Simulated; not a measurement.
# Electron bands of In₂Se₂ bilayer

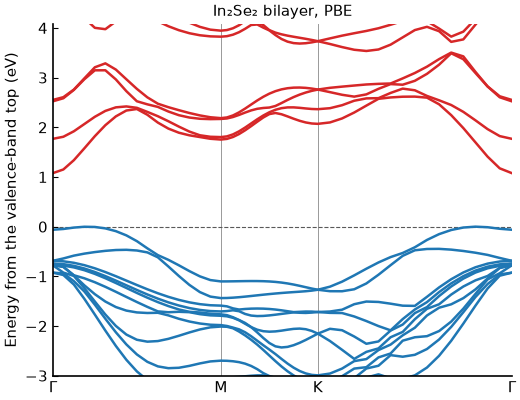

In₂Se₂ bilayer; a = 4.029 Å in the plane. These bands were taken from a PBE calculation by the program (a plane-wave cutoff of 420 eV and 12 × 12 × 1 k-points). Zero is the top of the valence band.

On the lines shown, the highest filled state is between Γ and K (about 19 % of the way from Γ), the lowest empty one at Γ. The gap between them is 1.08 eV and indirect; the smallest vertical gap is 1.14 eV, at Γ. Another maximum, between Γ and M (about 19 % of the way from Γ), lies only 2 meV lower. PBE as a rule gives too small a gap, so the measured one is probably larger. Spin–orbit coupling is left out.

| point | highest filled (eV) | lowest empty (eV) | difference (eV) |
| --- | --- | --- | --- |
| Γ | −0.06 | 1.08 | 1.14 |
| M | −1.10 | 1.75 | 2.86 |
| K | −1.27 | 2.07 | 3.34 |

Run time: 25 s on 4 threads of Intel Xeon Platinum 8488C (Sapphire Rapids), shared host (SCF, bands and DOS, PBE-D3(BJ), InSe, 8 atoms, k-mesh 12×12×1, cutoff 420 eV).
